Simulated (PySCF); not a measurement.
Geometry relaxation, with input and output: C5H12O (part 1 of 2)

The run: geometry relaxation of C5H12O, SMILES CCCCOC. Method and program: PBE0-D3(BJ)/def2-SVP geometry optimisation from a GFN2-xTB Hessian, gas phase (PySCF 2.14.0).

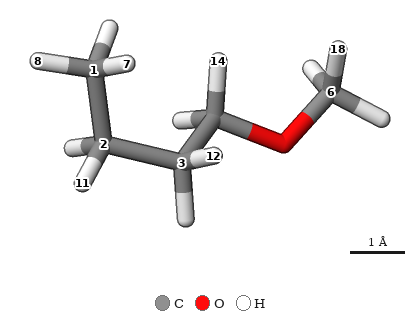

**Figure 1.** The input geometry (stick view, seen at a tilt; atoms are numbered from 1 in the order of the input). Bond lengths as drawn: C–C 1.52 to 1.53 Å, C–H 1.09 to 1.10 Å and C–O 1.40 to 1.41 Å.

The input:
```
{"job": {"kind": "geom", "xc": "PBE0", "basis": "def2-SVP", "d3": "d3bj", "grid": 1, "maxiter": 40}, "charge": 0, "multiplicity": 1}
C     -2.439556     0.057587    -0.335052
C     -1.647075    -0.357794     0.899507
C     -0.269528     0.297813     0.980001
C      0.686903    -0.169355    -0.111971
O      1.958814     0.384801     0.145805
C      2.716820     0.589388    -1.015108
H     -2.522047     1.140907    -0.386053
H     -3.442797    -0.360865    -0.296689
H     -1.960956    -0.295107    -1.244833
H     -1.532429    -1.444191     0.909506
H     -2.212138    -0.077198     1.791052
H     -0.367955     1.382634     0.915866
H      0.190760     0.064387     1.941748
H      0.337594     0.152635    -1.104936
H      0.751482    -1.270222    -0.115543
H      3.668354     1.010753    -0.697071
H      2.894939    -0.353995    -1.548052
H      2.218700     1.288023    -1.700474
```

The first line tells a small driver script what to run in PySCF; the rest is the geometry in Å.

Machine: 1 CPU thread, shared host.

Launch command:
```bash
OMP_NUM_THREADS=1 python <driver script> task.json out
```

Output:
```
step      E/eV     max force
  0     -7413.73413   0.8526
  1     -7413.79863   0.3427
  2     -7413.80721   0.4707
  3     -7413.75210   1.3714
  4     -7413.81420   0.2452
  5     -7413.81790   0.1869
  6     -7413.81901   0.3071
  7     -7413.82095   0.1582
  8     -7413.82112   0.1228
  9     -7413.82340   0.0685
 10     -7413.82381   0.0748
 11     -7413.82437   0.0631
 12     -7413.82496   0.0446
 13     -7413.82524   0.0511
 14     -7413.82541   0.0326
 15     -7413.82549   0.0193
```

Trajectory as extended XYZ (Å, eV, eV/Å), 16 frames, from step=0 to step=15:
```
18
Properties=species:S:1:pos:R:3:forces:R:3 step=0 energy=-7413.73413
C    -2.4396    0.0576   -0.3351    0.2520  -0.2970   0.5760
C    -1.6471   -0.3578    0.8995    0.2310   0.5590  -0.3970
C    -0.2695    0.2978    0.9800   -0.1030  -0.6850  -0.4970
C     0.6869   -0.1694   -0.1120    0.3040   0.5000   0.6020
O     1.9588    0.3848    0.1458   -0.2030   0.0450  -0.3520
C     2.7168    0.5894   -1.0151   -0.4040  -0.2480   0.6970
H    -2.5220    1.1409   -0.3861   -0.0730   0.4760  -0.0910
H    -3.4428   -0.3609   -0.2967   -0.4330  -0.1330  -0.0920
H    -1.9610   -0.2951   -1.2448    0.1370  -0.1030  -0.4630
H    -1.5324   -1.4442    0.9095   -0.0090  -0.3880   0.1180
H    -2.2121   -0.0772    1.7911   -0.1780  -0.0300   0.3100
H    -0.3680    1.3826    0.9159    0.0220   0.4000   0.0330
H     0.1908    0.0644    1.9417    0.2010  -0.0080   0.3070
H     0.3376    0.1526   -1.1049   -0.1440   0.0160  -0.1700
H     0.7515   -1.2702   -0.1155   -0.0520  -0.2340  -0.0850
H     3.6684    1.0108   -0.6971    0.3820   0.1450  -0.0230
H     2.8949   -0.3540   -1.5481    0.1510  -0.2240  -0.2280
H     2.2187    1.2880   -1.7005   -0.0810   0.2090  -0.2430
18
Properties=species:S:1:pos:R:3:forces:R:3 step=1 energy=-7413.79863
C    -2.4289    0.0275   -0.3418    0.0150   0.0010   0.0440
C    -1.6536   -0.3587    0.9093    0.0470  -0.0040  -0.0210
C    -0.2713    0.2741    1.0147    0.0720   0.0450  -0.0910
C     0.6707   -0.0821   -0.1233   -0.0680   0.0280   0.0690
O     1.9169    0.5057    0.1241    0.1270  -0.0580  -0.3130
C     2.7272    0.5681   -1.0146   -0.1820   0.0800   0.0680
H    -2.4900    1.1225   -0.4454   -0.0150   0.0260  -0.0180
H    -3.4560   -0.3622   -0.3076   -0.0510  -0.0140  -0.0160
H    -1.9606   -0.3668   -1.2555    0.0050   0.0000  -0.0450
H    -1.5578   -1.4580    0.9585   -0.0150  -0.0060   0.0170
H    -2.2350   -0.0651    1.7979   -0.0090  -0.0270   0.0330
H    -0.3607    1.3771    1.0469    0.0200  -0.1070   0.0100
H     0.2088   -0.0269    1.9615    0.0030   0.0200  -0.0420
H     0.2685    0.2852   -1.0928   -0.0180  -0.0410   0.0990
H     0.7666   -1.1905   -0.2165   -0.0140   0.1420  -0.0090
H     3.6973    0.9881   -0.7166    0.0350   0.0020   0.0130
H     2.9019   -0.4279   -1.4748   -0.0280   0.0580   0.0850
H     2.2860    1.2300   -1.7961    0.0750  -0.1440   0.1160
18
Properties=species:S:1:pos:R:3:forces:R:3 step=2 energy=-7413.80721
C    -2.4596    0.0089   -0.3172    0.0070  -0.0010  -0.0090
C    -1.6443   -0.3719    0.9111   -0.0260   0.0130   0.0030
C    -0.2790    0.3000    0.9973    0.0410   0.0140  -0.0480
C     0.6484   -0.0127   -0.1636   -0.0770  -0.0950  -0.0330
O     1.9051    0.5340    0.1101    0.2720  -0.0090  -0.3840
C     2.7682    0.5305   -0.9943   -0.2500   0.0020  -0.0500
H    -2.5641    1.1026   -0.4021   -0.0090   0.0170   0.0060
H    -3.4724   -0.4191   -0.2759   -0.0080  -0.0070   0.0080
H    -1.9954   -0.3487   -1.2493    0.0050  -0.0010  -0.0060
H    -1.5186   -1.4686    0.9434    0.0170  -0.0110  -0.0050
H    -2.2155   -0.1133    1.8187    0.0110  -0.0060  -0.0080
H    -0.3990    1.3981    1.0527    0.0170  -0.0750   0.0170
H     0.2307   -0.0040    1.9284   -0.0080   0.0160  -0.0680
H     0.2460    0.4085   -1.1134    0.0260  -0.0510   0.1290
H     0.7221   -1.1186   -0.3162   -0.0170   0.1900   0.0280
H     3.7296    0.9572   -0.6739   -0.0230   0.0040   0.0090
H     2.9595   -0.4958   -1.3921   -0.1040   0.2280   0.1380
H     2.3683    1.1530   -1.8361    0.1250  -0.2280   0.2730
18
Properties=species:S:1:pos:R:3:forces:R:3 step=3 energy=-7413.75210
C    -2.5019   -0.0203   -0.2909   -0.1640   0.1740  -0.3070
C    -1.6248   -0.3582    0.9126   -0.2250  -0.1810   0.1850
C    -0.2711    0.3444    0.9478   -0.1660   0.0110   0.4460
C     0.6320    0.0102   -0.2018    0.3340  -0.4010  -0.4800
O     1.9401    0.4234    0.0969   -0.9330   0.1950   0.9860
C     2.8036    0.5040   -0.9539    0.7880  -0.1090  -0.4130
H    -2.7035    1.0737   -0.3669    0.1030  -0.3770   0.1070
H    -3.4890   -0.5305   -0.2465    0.3520   0.1440   0.0540
H    -2.0318   -0.3191   -1.2526   -0.1030   0.0370   0.2890
H    -1.4727   -1.4574    0.9617    0.0410   0.1800  -0.1010
H    -2.1762   -0.1216    1.8460    0.1150   0.0590  -0.2060
H    -0.4080    1.4351    0.9826   -0.0430   0.1420   0.0230
H     0.2707    0.0831    1.8741   -0.0870  -0.0500  -0.0440
H     0.2504    0.4794   -1.1347    0.2160   0.0790   0.0220
H     0.6084   -1.0896   -0.3929    0.0610   0.1020   0.0190
H     3.7802    0.8863   -0.5943   -0.2830  -0.0560  -0.0320
H     2.9870   -0.4768   -1.4203    0.0800  -0.2690  -0.1820
H     2.4365    1.1741   -1.7392   -0.0850   0.3190  -0.3660
18
Properties=species:S:1:pos:R:3:forces:R:3 step=4 energy=-7413.81420
C    -2.4608    0.0247   -0.3192   -0.0070  -0.0240  -0.0620
C    -1.6395   -0.3784    0.8979   -0.0190  -0.0050   0.0580
C    -0.2770    0.2987    0.9983   -0.0080   0.0200   0.0540
C     0.6566   -0.0137   -0.1488   -0.0180   0.1160   0.0490
O     1.9039    0.5636    0.0989    0.0470   0.0420  -0.0660
C     2.7578    0.5296   -1.0001    0.0470  -0.0790  -0.0330
H    -2.5722    1.1194   -0.3811   -0.0020   0.0130   0.0130
H    -3.4723   -0.4091   -0.2841    0.0220   0.0000   0.0140
H    -1.9998   -0.3106   -1.2631   -0.0090   0.0140   0.0440
H    -1.5049   -1.4751    0.9059    0.0050   0.0060  -0.0110
H    -2.2105   -0.1468    1.8139    0.0250   0.0010  -0.0420
H    -0.3968    1.3938    1.0569   -0.0200   0.0200  -0.0010
H     0.2262   -0.0020    1.9308    0.0040  -0.0270   0.0310
H     0.2398    0.3705   -1.0978   -0.0430   0.0580  -0.1300
H     0.7534   -1.1076   -0.2701    0.0200  -0.2400  -0.0460
H     3.7150    0.9786   -0.6941   -0.0250  -0.0310  -0.0390
H     2.9551   -0.5086   -1.3587   -0.0540   0.1970   0.0920
H     2.3558    1.1131   -1.8579    0.0340  -0.0820   0.0740
18
Properties=species:S:1:pos:R:3:forces:R:3 step=5 energy=-7413.81790
C    -2.4632    0.0010   -0.3163   -0.0070   0.0110   0.0140
C    -1.6362   -0.3769    0.9061    0.0150  -0.0240  -0.0190
C    -0.2788    0.3117    0.9963   -0.0040   0.0310   0.0120
C     0.6408    0.0256   -0.1722   -0.0090   0.0400   0.0110
O     1.8980    0.5728    0.0920    0.0630   0.0490   0.0640
C     2.7698    0.5130   -0.9898    0.0190   0.0060   0.1220
H    -2.5918    1.0939   -0.3892    0.0010  -0.0130   0.0070
H    -3.4674   -0.4487   -0.2741    0.0160   0.0050   0.0040
H    -1.9963   -0.3382   -1.2544    0.0020   0.0050   0.0060
H    -1.4901   -1.4722    0.9272   -0.0060   0.0130  -0.0100
H    -2.2069   -0.1376    1.8181   -0.0090   0.0020   0.0110
H    -0.4096    1.4058    1.0768    0.0050  -0.0350  -0.0080
H     0.2415   -0.0029    1.9163   -0.0070  -0.0050  -0.0150
H     0.2259    0.4527   -1.1077   -0.0170   0.0140  -0.0320
H     0.7220   -1.0695   -0.3371   -0.0130  -0.0720  -0.0130
H     3.7427    0.9185   -0.6765   -0.0180  -0.0030   0.0420
H     2.9241   -0.5224   -1.3469    0.0160  -0.0870  -0.0270
H     2.4054    1.1136   -1.8409   -0.0490   0.0630  -0.1690
18
Properties=species:S:1:pos:R:3:forces:R:3 step=6 energy=-7413.81901
C    -2.4822    0.0061   -0.3006   -0.0460   0.0430   0.0030
C    -1.6303   -0.3878    0.9004    0.0210   0.0120  -0.0330
C    -0.2834    0.3231    0.9872   -0.0220  -0.0130  -0.0180
C     0.6335    0.0645   -0.1913   -0.0030  -0.0230  -0.0220
O     1.8864    0.6233    0.0802    0.1400  -0.0930  -0.2570
C     2.7880    0.4869   -0.9790   -0.1860   0.0140  -0.0470
H    -2.6667    1.0975   -0.3234    0.0360  -0.1550   0.0060
H    -3.4638   -0.4976   -0.2698    0.0870   0.0590  -0.0310
H    -1.9999   -0.2686   -1.2543   -0.0650   0.0230   0.0560
H    -1.4616   -1.4807    0.8903   -0.0210   0.0360  -0.0060
H    -2.1933   -0.1807    1.8257    0.0110  -0.0160  -0.0020
H    -0.4320    1.4134    1.0809    0.0110  -0.0230   0.0040
H     0.2494    0.0036    1.8982   -0.0020   0.0080  -0.0120
H     0.2128    0.5044   -1.1216    0.0120  -0.0290   0.0370
H     0.7257   -1.0322   -0.3782   -0.0170   0.1050   0.0450
H     3.7442    0.9271   -0.6659    0.0310   0.0100  -0.0010
H     2.9630   -0.5791   -1.2527   -0.0470   0.1620   0.0730
H     2.4399    1.0169   -1.8982    0.0600  -0.1200   0.2060
18
Properties=species:S:1:pos:R:3:forces:R:3 step=7 energy=-7413.82095
C    -2.4734    0.0090   -0.3061    0.0370  -0.0240   0.0330
C    -1.6335   -0.3847    0.9017    0.0040   0.0010  -0.0140
C    -0.2796    0.3098    0.9884    0.0090  -0.0100  -0.0070
C     0.6366    0.0386   -0.1870    0.0000  -0.0250   0.0030
O     1.8914    0.5928    0.0830   -0.1450  -0.0030   0.0630
C     2.7780    0.5058   -0.9794    0.0580   0.0190  -0.1460
H    -2.5978    1.1009   -0.3644   -0.0140   0.0620  -0.0010
H    -3.4766   -0.4373   -0.2567   -0.0450  -0.0220   0.0020
H    -2.0186   -0.3213   -1.2520    0.0170  -0.0030  -0.0270
H    -1.4825   -1.4788    0.9032   -0.0010  -0.0120   0.0020
H    -2.1960   -0.1612    1.8229   -0.0060  -0.0040   0.0070
H    -0.4162    1.4016    1.0775    0.0050  -0.0040   0.0030
H     0.2485   -0.0104    1.9019   -0.0060   0.0030  -0.0140
H     0.2179    0.4723   -1.1204    0.0160  -0.0070   0.0240
H     0.7217   -1.0585   -0.3632    0.0010   0.0520   0.0160
H     3.7258    0.9632   -0.6612    0.0170  -0.0020  -0.0560
H     2.9775   -0.5438   -1.2800    0.0020   0.0080   0.0260
H     2.4066    1.0423   -1.8805    0.0500  -0.0270   0.0840
18
Properties=species:S:1:pos:R:3:forces:R:3 step=8 energy=-7413.82112
C    -2.4815    0.0095   -0.3019    0.0160  -0.0130  -0.0240
C    -1.6303   -0.3896    0.8961   -0.0220   0.0080   0.0300
C    -0.2836    0.3200    0.9833   -0.0240  -0.0160   0.0190
C     0.6416    0.0425   -0.1803    0.0140   0.0260   0.0090
O     1.8917    0.6074    0.0838    0.0960   0.0270  -0.0390
C     2.7823    0.5024   -0.9825   -0.0320  -0.0110   0.1180
H    -2.6281    1.1010   -0.3414   -0.0030   0.0130   0.0090
H    -3.4770   -0.4572   -0.2594   -0.0050  -0.0070   0.0040
H    -2.0223   -0.2940   -1.2564   -0.0050   0.0070   0.0170
H    -1.4674   -1.4826    0.8849    0.0030   0.0120  -0.0040
H    -2.1924   -0.1847    1.8240    0.0280  -0.0020  -0.0370
H    -0.4297    1.4100    1.0596   -0.0170   0.0460   0.0100
H     0.2417    0.0160    1.9017    0.0170  -0.0190   0.0430
H     0.2242    0.4557   -1.1196   -0.0260   0.0320  -0.0680
H     0.7350   -1.0522   -0.3351    0.0130  -0.1010  -0.0250
H     3.7492    0.9234   -0.6721   -0.0180   0.0070   0.0480
H     2.9447   -0.5501   -1.2878    0.0030  -0.0270  -0.0140
H     2.4318    1.0627   -1.8692   -0.0380   0.0180  -0.0970
```

Run time: the PySCF run behind this (18 atoms in its input) took 4 min (wall time) on one thread of Arm Neoverse V1, with a peak memory of 0.59 GiB. The machine was shared with other jobs, which can slow a run.
